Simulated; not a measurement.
**Molecular dynamics, with input and output: C4H9NO (part 1 of 4)**

The run: molecular dynamics of C4H9NO. Method and program: RHF/6-31G.

It belongs to a series of runs on one base structure; here: dynamics from the start. Figures and captions count atoms from 1; the log counts them from 0 in places.

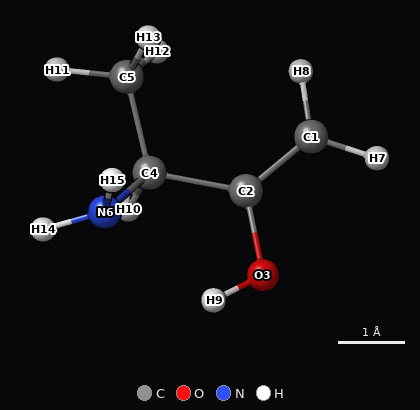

The starting structure (ball-and-stick view, seen at a tilt; atoms are numbered from 1 in the order of the input). Bond lengths as drawn: C–C 1.32 to 1.53 Å, C–H 1.07 to 1.09 Å, C–N 1.47 Å, C–O 1.38 Å, H–N 1.00 Å and H–O 0.96 Å.

**The input**
```yaml
crystal:
  periodic: [false, false, false]
  atoms:
    - { symbol: C, position_ang: [-1.584949, -1.257581, 0.140012] }
    - { symbol: C, position_ang: [-0.341066, -1.021436, -0.237299] }
    - { symbol: O, position_ang: [0.293927, -1.894974, -1.09119] }
    - { symbol: C, position_ang: [0.551076, 0.12135, 0.206884] }
    - { symbol: C, position_ang: [-0.170365, 1.225549, 0.978194] }
    - { symbol: "N", position_ang: [1.267552, 0.605696, -0.979227] }
    - { symbol: H, position_ang: [-2.101676, -2.117576, -0.233046] }
    - { symbol: H, position_ang: [-2.103396, -0.622821, 0.826166] }
    - { symbol: H, position_ang: [1.027788, -1.467201, -1.528349] }
    - { symbol: H, position_ang: [1.309959, -0.312572, 0.852175] }
    - { symbol: H, position_ang: [0.535321, 2.001011, 1.252024] }
    - { symbol: H, position_ang: [-0.619129, 0.848153, 1.888207] }
    - { symbol: H, position_ang: [-0.951141, 1.673692, 0.374196] }
    - { symbol: H, position_ang: [2.150721, 1.030836, -0.801573] }
    - { symbol: H, position_ang: [0.713478, 1.137074, -1.617974] }
basis:
  gaussian: { orbitals: "6-31G" }
hamiltonian:
  xc: hf
md:
  timestep: 0.25
  n_steps: 250
  ensemble: nvt_langevin
  temperature: 500.0
  initial_velocities: maxwell_boltzmann
  seed: 803761
  friction: 0.05
scf:
  lower_state_search: "off"
```

Launch command:
```bash
dft run input.yaml --threads 1 --pin off --max-ram 2048MiB --backend cpu --events-out ev --progress --plain --runs-dir out
```

**The program's output**
```
Engine: dft, aarch64-unknown-linux-gnu
Functional definition: HF
  exchange = exact_x
  correlation = 0
these checks for a lower state are left out or cut short: stability, starts, cluster_reference, orbital_swaps, neighbouring_geometries, increment
1095 factors; integrals over basis functions are off by at most 1.9e-4 eV
mean field evaluation 1: about -7775.4526 eV, gradient 3.8e1 eV
mean field evaluation 2: about -7775.4573 eV, gradient 3.8e1 eV
mean field evaluation 4: about -7779.0038 eV, gradient 3.7e0 eV
mean field evaluation 8: about -7779.0448 eV, gradient 4.1e-4 eV
mean field -7779.04481745 eV, -285.8746242154 hartree, gradient 1.6e-6 eV, S^2 0.000000; 0 other end points of the search recorded, 0 dependent functions left out
the calculation of the forces begins
reference -7779.04481745 eV, -285.8746242154 hartree; 24, 24 occupied and 48, 48 virtual orbitals, 1095 factors
md step     0: t =     0.00 fs  T =   466.7 K  F+E_penalty+E_count = -7779.04481745 eV  E_kin = 0.904820 eV  (19 SCF iters)
these checks for a lower state are left out or cut short: stability, starts, cluster_reference, orbital_swaps, neighbouring_geometries, increment
1095 factors; integrals over basis functions are off by at most 1.9e-4 eV
mean field evaluation 16: about -7779.0396 eV, gradient 1.6e-4 eV
mean field -7779.03963307 eV, -285.8744336929 hartree, gradient 2.1e-6 eV, S^2 0.000000; 0 other end points of the search recorded, 0 dependent functions left out
the calculation of the forces begins
reference -7779.03963307 eV, -285.8744336929 hartree; 24, 24 occupied and 48, 48 virtual orbitals, 1095 factors
md step     1: t =     0.25 fs  T =   472.0 K  F+E_penalty+E_count = -7779.03963307 eV  E_kin = 0.915239 eV  (21 SCF iters)
[... from here on the SCF iterations and repeated set-up lines of each step are left out, up to the last step ...]
md step     2: t =     0.50 fs  T =   452.6 K  F+E_penalty+E_count = -7779.02455472 eV  E_kin = 0.877628 eV  (21 SCF iters)
md step     3: t =     0.75 fs  T =   438.2 K  F+E_penalty+E_count = -7779.00136462 eV  E_kin = 0.849630 eV  (21 SCF iters)
md step     4: t =     1.00 fs  T =   463.3 K  F+E_penalty+E_count = -7778.96960763 eV  E_kin = 0.898208 eV  (21 SCF iters)
md step     5: t =     1.25 fs  T =   456.3 K  F+E_penalty+E_count = -7778.92948086 eV  E_kin = 0.884705 eV  (21 SCF iters)
md step     6: t =     1.50 fs  T =   428.3 K  F+E_penalty+E_count = -7778.88577831 eV  E_kin = 0.830459 eV  (21 SCF iters)
md step     7: t =     1.75 fs  T =   393.3 K  F+E_penalty+E_count = -7778.84100198 eV  E_kin = 0.762656 eV  (21 SCF iters)
md step     8: t =     2.00 fs  T =   348.8 K  F+E_penalty+E_count = -7778.79694640 eV  E_kin = 0.676241 eV  (21 SCF iters)
md step     9: t =     2.25 fs  T =   329.6 K  F+E_penalty+E_count = -7778.75797537 eV  E_kin = 0.639078 eV  (22 SCF iters)
md step    10: t =     2.50 fs  T =   323.8 K  F+E_penalty+E_count = -7778.72252503 eV  E_kin = 0.627729 eV  (22 SCF iters)
md step    11: t =     2.75 fs  T =   294.6 K  F+E_penalty+E_count = -7778.69053834 eV  E_kin = 0.571294 eV  (22 SCF iters)
md step    12: t =     3.00 fs  T =   312.7 K  F+E_penalty+E_count = -7778.66637254 eV  E_kin = 0.606217 eV  (22 SCF iters)
md step    13: t =     3.25 fs  T =   269.7 K  F+E_penalty+E_count = -7778.65177516 eV  E_kin = 0.522876 eV  (21 SCF iters)
md step    14: t =     3.50 fs  T =   303.5 K  F+E_penalty+E_count = -7778.64561820 eV  E_kin = 0.588505 eV  (21 SCF iters)
md step    15: t =     3.75 fs  T =   296.6 K  F+E_penalty+E_count = -7778.64647502 eV  E_kin = 0.575088 eV  (21 SCF iters)
md step    16: t =     4.00 fs  T =   306.7 K  F+E_penalty+E_count = -7778.65196198 eV  E_kin = 0.594574 eV  (21 SCF iters)
md step    17: t =     4.25 fs  T =   332.3 K  F+E_penalty+E_count = -7778.65816854 eV  E_kin = 0.644380 eV  (21 SCF iters)
md step    18: t =     4.50 fs  T =   363.1 K  F+E_penalty+E_count = -7778.66402629 eV  E_kin = 0.703929 eV  (21 SCF iters)
md step    19: t =     4.75 fs  T =   379.1 K  F+E_penalty+E_count = -7778.66703905 eV  E_kin = 0.735086 eV  (21 SCF iters)
md step    20: t =     5.00 fs  T =   419.0 K  F+E_penalty+E_count = -7778.66709437 eV  E_kin = 0.812478 eV  (21 SCF iters)
md step    21: t =     5.25 fs  T =   427.6 K  F+E_penalty+E_count = -7778.66315925 eV  E_kin = 0.829014 eV  (21 SCF iters)
md step    22: t =     5.50 fs  T =   456.3 K  F+E_penalty+E_count = -7778.65327778 eV  E_kin = 0.884645 eV  (21 SCF iters)
md step    23: t =     5.75 fs  T =   430.0 K  F+E_penalty+E_count = -7778.63643321 eV  E_kin = 0.833774 eV  (21 SCF iters)
md step    24: t =     6.00 fs  T =   421.8 K  F+E_penalty+E_count = -7778.61374276 eV  E_kin = 0.817817 eV  (21 SCF iters)
md step    25: t =     6.25 fs  T =   369.7 K  F+E_penalty+E_count = -7778.58677380 eV  E_kin = 0.716850 eV  (21 SCF iters)
md step    26: t =     6.50 fs  T =   352.3 K  F+E_penalty+E_count = -7778.55857585 eV  E_kin = 0.683020 eV  (21 SCF iters)
md step    27: t =     6.75 fs  T =   308.0 K  F+E_penalty+E_count = -7778.53373025 eV  E_kin = 0.597131 eV  (21 SCF iters)
md step    28: t =     7.00 fs  T =   313.1 K  F+E_penalty+E_count = -7778.51288011 eV  E_kin = 0.607088 eV  (21 SCF iters)
md step    29: t =     7.25 fs  T =   331.5 K  F+E_penalty+E_count = -7778.49728951 eV  E_kin = 0.642774 eV  (21 SCF iters)
md step    30: t =     7.50 fs  T =   343.4 K  F+E_penalty+E_count = -7778.49099815 eV  E_kin = 0.665722 eV  (21 SCF iters)
md step    31: t =     7.75 fs  T =   358.2 K  F+E_penalty+E_count = -7778.49246660 eV  E_kin = 0.694468 eV  (21 SCF iters)
md step    32: t =     8.00 fs  T =   366.6 K  F+E_penalty+E_count = -7778.50076434 eV  E_kin = 0.710886 eV  (21 SCF iters)
md step    33: t =     8.25 fs  T =   382.3 K  F+E_penalty+E_count = -7778.51495644 eV  E_kin = 0.741158 eV  (21 SCF iters)
md step    34: t =     8.50 fs  T =   379.3 K  F+E_penalty+E_count = -7778.53268629 eV  E_kin = 0.735449 eV  (21 SCF iters)
md step    35: t =     8.75 fs  T =   365.9 K  F+E_penalty+E_count = -7778.55020813 eV  E_kin = 0.709372 eV  (21 SCF iters)
md step    36: t =     9.00 fs  T =   366.4 K  F+E_penalty+E_count = -7778.56754173 eV  E_kin = 0.710341 eV  (21 SCF iters)
md step    37: t =     9.25 fs  T =   362.6 K  F+E_penalty+E_count = -7778.58688391 eV  E_kin = 0.703033 eV  (21 SCF iters)
md step    38: t =     9.50 fs  T =   383.5 K  F+E_penalty+E_count = -7778.60804316 eV  E_kin = 0.743502 eV  (21 SCF iters)
md step    39: t =     9.75 fs  T =   412.8 K  F+E_penalty+E_count = -7778.62696718 eV  E_kin = 0.800404 eV  (21 SCF iters)
md step    40: t =    10.00 fs  T =   417.4 K  F+E_penalty+E_count = -7778.63910733 eV  E_kin = 0.809354 eV  (21 SCF iters)
md step    41: t =    10.25 fs  T =   435.7 K  F+E_penalty+E_count = -7778.64388117 eV  E_kin = 0.844711 eV  (21 SCF iters)
md step    42: t =    10.50 fs  T =   379.4 K  F+E_penalty+E_count = -7778.64351879 eV  E_kin = 0.735650 eV  (21 SCF iters)
md step    43: t =    10.75 fs  T =   346.4 K  F+E_penalty+E_count = -7778.64056303 eV  E_kin = 0.671719 eV  (21 SCF iters)
md step    44: t =    11.00 fs  T =   361.4 K  F+E_penalty+E_count = -7778.63560322 eV  E_kin = 0.700770 eV  (21 SCF iters)
md step    45: t =    11.25 fs  T =   333.2 K  F+E_penalty+E_count = -7778.62848707 eV  E_kin = 0.645985 eV  (21 SCF iters)
md step    46: t =    11.50 fs  T =   326.4 K  F+E_penalty+E_count = -7778.61897240 eV  E_kin = 0.632895 eV  (21 SCF iters)
md step    47: t =    11.75 fs  T =   316.7 K  F+E_penalty+E_count = -7778.60848217 eV  E_kin = 0.613978 eV  (21 SCF iters)
md step    48: t =    12.00 fs  T =   333.1 K  F+E_penalty+E_count = -7778.59643960 eV  E_kin = 0.645837 eV  (21 SCF iters)
md step    49: t =    12.25 fs  T =   315.8 K  F+E_penalty+E_count = -7778.58298663 eV  E_kin = 0.612299 eV  (21 SCF iters)
md step    50: t =    12.50 fs  T =   331.7 K  F+E_penalty+E_count = -7778.56922541 eV  E_kin = 0.643190 eV  (22 SCF iters)
md step    51: t =    12.75 fs  T =   334.4 K  F+E_penalty+E_count = -7778.55679991 eV  E_kin = 0.648319 eV  (22 SCF iters)
md step    52: t =    13.00 fs  T =   337.6 K  F+E_penalty+E_count = -7778.54591641 eV  E_kin = 0.654522 eV  (21 SCF iters)
md step    53: t =    13.25 fs  T =   353.2 K  F+E_penalty+E_count = -7778.53695139 eV  E_kin = 0.684750 eV  (21 SCF iters)
md step    54: t =    13.50 fs  T =   352.2 K  F+E_penalty+E_count = -7778.53191710 eV  E_kin = 0.682891 eV  (21 SCF iters)
md step    55: t =    13.75 fs  T =   341.0 K  F+E_penalty+E_count = -7778.52914584 eV  E_kin = 0.661234 eV  (22 SCF iters)
md step    56: t =    14.00 fs  T =   339.5 K  F+E_penalty+E_count = -7778.52870278 eV  E_kin = 0.658199 eV  (22 SCF iters)
md step    57: t =    14.25 fs  T =   345.7 K  F+E_penalty+E_count = -7778.53165444 eV  E_kin = 0.670344 eV  (21 SCF iters)
md step    58: t =    14.50 fs  T =   351.5 K  F+E_penalty+E_count = -7778.53807923 eV  E_kin = 0.681436 eV  (21 SCF iters)
md step    59: t =    14.75 fs  T =   362.3 K  F+E_penalty+E_count = -7778.54662360 eV  E_kin = 0.702429 eV  (21 SCF iters)
md step    60: t =    15.00 fs  T =   368.6 K  F+E_penalty+E_count = -7778.55529795 eV  E_kin = 0.714767 eV  (21 SCF iters)
md step    61: t =    15.25 fs  T =   368.6 K  F+E_penalty+E_count = -7778.56277595 eV  E_kin = 0.714709 eV  (21 SCF iters)
md step    62: t =    15.50 fs  T =   393.5 K  F+E_penalty+E_count = -7778.56917683 eV  E_kin = 0.763043 eV  (21 SCF iters)
md step    63: t =    15.75 fs  T =   410.8 K  F+E_penalty+E_count = -7778.57483017 eV  E_kin = 0.796577 eV  (21 SCF iters)
md step    64: t =    16.00 fs  T =   406.6 K  F+E_penalty+E_count = -7778.57884312 eV  E_kin = 0.788430 eV  (21 SCF iters)
md step    65: t =    16.25 fs  T =   385.7 K  F+E_penalty+E_count = -7778.58198571 eV  E_kin = 0.747738 eV  (21 SCF iters)
md step    66: t =    16.50 fs  T =   386.7 K  F+E_penalty+E_count = -7778.58550492 eV  E_kin = 0.749811 eV  (21 SCF iters)
md step    67: t =    16.75 fs  T =   402.5 K  F+E_penalty+E_count = -7778.58761294 eV  E_kin = 0.780328 eV  (21 SCF iters)
md step    68: t =    17.00 fs  T =   417.9 K  F+E_penalty+E_count = -7778.59190456 eV  E_kin = 0.810294 eV  (21 SCF iters)
md step    69: t =    17.25 fs  T =   474.1 K  F+E_penalty+E_count = -7778.59692445 eV  E_kin = 0.919223 eV  (21 SCF iters)
md step    70: t =    17.50 fs  T =   466.7 K  F+E_penalty+E_count = -7778.60175173 eV  E_kin = 0.904799 eV  (21 SCF iters)
md step    71: t =    17.75 fs  T =   458.3 K  F+E_penalty+E_count = -7778.60762151 eV  E_kin = 0.888579 eV  (21 SCF iters)
md step    72: t =    18.00 fs  T =   475.9 K  F+E_penalty+E_count = -7778.61150653 eV  E_kin = 0.922810 eV  (21 SCF iters)
md step    73: t =    18.25 fs  T =   468.8 K  F+E_penalty+E_count = -7778.61172658 eV  E_kin = 0.908964 eV  (21 SCF iters)
md step    74: t =    18.50 fs  T =   455.3 K  F+E_penalty+E_count = -7778.60880120 eV  E_kin = 0.882799 eV  (21 SCF iters)
md step    75: t =    18.75 fs  T =   466.8 K  F+E_penalty+E_count = -7778.60244445 eV  E_kin = 0.905049 eV  (21 SCF iters)
md step    76: t =    19.00 fs  T =   435.2 K  F+E_penalty+E_count = -7778.58967541 eV  E_kin = 0.843896 eV  (21 SCF iters)
md step    77: t =    19.25 fs  T =   486.2 K  F+E_penalty+E_count = -7778.57038789 eV  E_kin = 0.942624 eV  (21 SCF iters)
md step    78: t =    19.50 fs  T =   484.1 K  F+E_penalty+E_count = -7778.54484705 eV  E_kin = 0.938669 eV  (21 SCF iters)
md step    79: t =    19.75 fs  T =   468.2 K  F+E_penalty+E_count = -7778.51374380 eV  E_kin = 0.907713 eV  (21 SCF iters)
md step    80: t =    20.00 fs  T =   427.1 K  F+E_penalty+E_count = -7778.47778428 eV  E_kin = 0.828142 eV  (21 SCF iters)
md step    81: t =    20.25 fs  T =   378.0 K  F+E_penalty+E_count = -7778.43819694 eV  E_kin = 0.732883 eV  (21 SCF iters)
md step    82: t =    20.50 fs  T =   384.0 K  F+E_penalty+E_count = -7778.39681476 eV  E_kin = 0.744508 eV  (21 SCF iters)
md step    83: t =    20.75 fs  T =   391.8 K  F+E_penalty+E_count = -7778.35630207 eV  E_kin = 0.759734 eV  (21 SCF iters)
md step    84: t =    21.00 fs  T =   386.4 K  F+E_penalty+E_count = -7778.31725409 eV  E_kin = 0.749221 eV  (21 SCF iters)
md step    85: t =    21.25 fs  T =   369.7 K  F+E_penalty+E_count = -7778.27897365 eV  E_kin = 0.716872 eV  (21 SCF iters)
md step    86: t =    21.50 fs  T =   322.9 K  F+E_penalty+E_count = -7778.24425338 eV  E_kin = 0.626096 eV  (21 SCF iters)
md step    87: t =    21.75 fs  T =   309.1 K  F+E_penalty+E_count = -7778.21712387 eV  E_kin = 0.599232 eV  (21 SCF iters)
md step    88: t =    22.00 fs  T =   314.5 K  F+E_penalty+E_count = -7778.19716690 eV  E_kin = 0.609877 eV  (21 SCF iters)
md step    89: t =    22.25 fs  T =   322.0 K  F+E_penalty+E_count = -7778.18442889 eV  E_kin = 0.624251 eV  (21 SCF iters)
md step    90: t =    22.50 fs  T =   329.2 K  F+E_penalty+E_count = -7778.18084121 eV  E_kin = 0.638285 eV  (21 SCF iters)
md step    91: t =    22.75 fs  T =   307.4 K  F+E_penalty+E_count = -7778.18691968 eV  E_kin = 0.596073 eV  (21 SCF iters)
md step    92: t =    23.00 fs  T =   297.6 K  F+E_penalty+E_count = -7778.20173369 eV  E_kin = 0.577006 eV  (21 SCF iters)
md step    93: t =    23.25 fs  T =   279.1 K  F+E_penalty+E_count = -7778.22425959 eV  E_kin = 0.541157 eV  (21 SCF iters)
md step    94: t =    23.50 fs  T =   280.1 K  F+E_penalty+E_count = -7778.25153146 eV  E_kin = 0.543066 eV  (21 SCF iters)
md step    95: t =    23.75 fs  T =   295.0 K  F+E_penalty+E_count = -7778.28311934 eV  E_kin = 0.571962 eV  (21 SCF iters)
md step    96: t =    24.00 fs  T =   314.4 K  F+E_penalty+E_count = -7778.31755910 eV  E_kin = 0.609681 eV  (21 SCF iters)
md step    97: t =    24.25 fs  T =   328.3 K  F+E_penalty+E_count = -7778.34988504 eV  E_kin = 0.636451 eV  (21 SCF iters)
md step    98: t =    24.50 fs  T =   355.9 K  F+E_penalty+E_count = -7778.38144799 eV  E_kin = 0.690059 eV  (21 SCF iters)
md step    99: t =    24.75 fs  T =   398.3 K  F+E_penalty+E_count = -7778.41263681 eV  E_kin = 0.772360 eV  (21 SCF iters)
md step   100: t =    25.00 fs  T =   460.8 K  F+E_penalty+E_count = -7778.44333886 eV  E_kin = 0.893356 eV  (21 SCF iters)
md step   101: t =    25.25 fs  T =   477.3 K  F+E_penalty+E_count = -7778.47034638 eV  E_kin = 0.925445 eV  (21 SCF iters)
md step   102: t =    25.50 fs  T =   474.3 K  F+E_penalty+E_count = -7778.48898768 eV  E_kin = 0.919610 eV  (21 SCF iters)
md step   103: t =    25.75 fs  T =   474.6 K  F+E_penalty+E_count = -7778.49816507 eV  E_kin = 0.920111 eV  (21 SCF iters)
md step   104: t =    26.00 fs  T =   513.4 K  F+E_penalty+E_count = -7778.49762864 eV  E_kin = 0.995475 eV  (21 SCF iters)
md step   105: t =    26.25 fs  T =   503.0 K  F+E_penalty+E_count = -7778.48508039 eV  E_kin = 0.975190 eV  (21 SCF iters)
md step   106: t =    26.50 fs  T =   465.4 K  F+E_penalty+E_count = -7778.46387415 eV  E_kin = 0.902449 eV  (21 SCF iters)
md step   107: t =    26.75 fs  T =   438.3 K  F+E_penalty+E_count = -7778.43589051 eV  E_kin = 0.849823 eV  (21 SCF iters)
md step   108: t =    27.00 fs  T =   396.6 K  F+E_penalty+E_count = -7778.40173534 eV  E_kin = 0.768974 eV  (21 SCF iters)
md step   109: t =    27.25 fs  T =   388.1 K  F+E_penalty+E_count = -7778.36461022 eV  E_kin = 0.752575 eV  (21 SCF iters)
md step   110: t =    27.50 fs  T =   369.0 K  F+E_penalty+E_count = -7778.32787552 eV  E_kin = 0.715395 eV  (21 SCF iters)
md step   111: t =    27.75 fs  T =   341.8 K  F+E_penalty+E_count = -7778.29714064 eV  E_kin = 0.662668 eV  (21 SCF iters)
md step   112: t =    28.00 fs  T =   318.7 K  F+E_penalty+E_count = -7778.27610897 eV  E_kin = 0.618014 eV  (21 SCF iters)
md step   113: t =    28.25 fs  T =   296.0 K  F+E_penalty+E_count = -7778.26383315 eV  E_kin = 0.573969 eV  (21 SCF iters)
md step   114: t =    28.50 fs  T =   286.2 K  F+E_penalty+E_count = -7778.25909045 eV  E_kin = 0.554968 eV  (21 SCF iters)
md step   115: t =    28.75 fs  T =   297.3 K  F+E_penalty+E_count = -7778.26238582 eV  E_kin = 0.576481 eV  (21 SCF iters)
md step   116: t =    29.00 fs  T =   311.4 K  F+E_penalty+E_count = -7778.27346654 eV  E_kin = 0.603690 eV  (21 SCF iters)
md step   117: t =    29.25 fs  T =   373.2 K  F+E_penalty+E_count = -7778.29099879 eV  E_kin = 0.723593 eV  (21 SCF iters)
md step   118: t =    29.50 fs  T =   384.1 K  F+E_penalty+E_count = -7778.30872564 eV  E_kin = 0.744680 eV  (21 SCF iters)
md step   119: t =    29.75 fs  T =   404.0 K  F+E_penalty+E_count = -7778.31940265 eV  E_kin = 0.783284 eV  (21 SCF iters)
md step   120: t =    30.00 fs  T =   391.5 K  F+E_penalty+E_count = -7778.32238317 eV  E_kin = 0.759023 eV  (21 SCF iters)
md step   121: t =    30.25 fs  T =   412.1 K  F+E_penalty+E_count = -7778.31725621 eV  E_kin = 0.799110 eV  (21 SCF iters)
md step   122: t =    30.50 fs  T =   431.9 K  F+E_penalty+E_count = -7778.29971095 eV  E_kin = 0.837434 eV  (21 SCF iters)
md step   123: t =    30.75 fs  T =   454.9 K  F+E_penalty+E_count = -7778.27380647 eV  E_kin = 0.882003 eV  (21 SCF iters)
md step   124: t =    31.00 fs  T =   491.6 K  F+E_penalty+E_count = -7778.24245398 eV  E_kin = 0.953165 eV  (21 SCF iters)
md step   125: t =    31.25 fs  T =   462.2 K  F+E_penalty+E_count = -7778.20635018 eV  E_kin = 0.896232 eV  (21 SCF iters)
md step   126: t =    31.50 fs  T =   492.3 K  F+E_penalty+E_count = -7778.16667012 eV  E_kin = 0.954462 eV  (21 SCF iters)
md step   127: t =    31.75 fs  T =   479.3 K  F+E_penalty+E_count = -7778.12345041 eV  E_kin = 0.929291 eV  (21 SCF iters)
md step   128: t =    32.00 fs  T =   443.8 K  F+E_penalty+E_count = -7778.07962118 eV  E_kin = 0.860528 eV  (21 SCF iters)
md step   129: t =    32.25 fs  T =   431.4 K  F+E_penalty+E_count = -7778.03944764 eV  E_kin = 0.836421 eV  (21 SCF iters)
md step   130: t =    32.50 fs  T =   416.8 K  F+E_penalty+E_count = -7778.00595188 eV  E_kin = 0.808078 eV  (21 SCF iters)
md step   131: t =    32.75 fs  T =   389.8 K  F+E_penalty+E_count = -7777.98164971 eV  E_kin = 0.755798 eV  (21 SCF iters)
md step   132: t =    33.00 fs  T =   419.7 K  F+E_penalty+E_count = -7777.96435355 eV  E_kin = 0.813749 eV  (21 SCF iters)
```

The run behind this (15 atoms in its input) took 8.4 min on one thread of Arm Neoverse V1, with a peak memory of 0.14 GiB. The host was shared, and the program was a development build.
